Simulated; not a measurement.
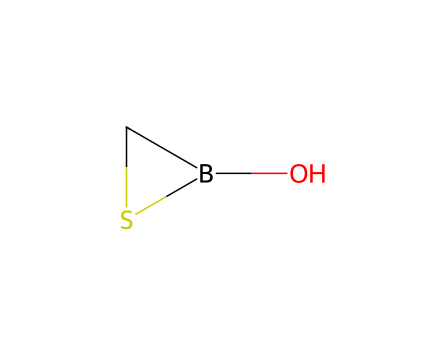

Simulated data, not a measurement (program: the program).

2D structure.

Question: Write the SMILES.

Answer: OB1CS1

Question: What is the molecular formula?

Answer: CH3BOS.

Question: An optimisation with PBE0-D4/def2-TZVP gave a structure of which point group?

Answer: Cs.

The PBE0-D4/def2-TZVP relaxation behind this (7 atoms in its input) took 19 s of wall time on 2 threads of Arm Neoverse V2. The host was shared, so the time is rough. The program was a development build.
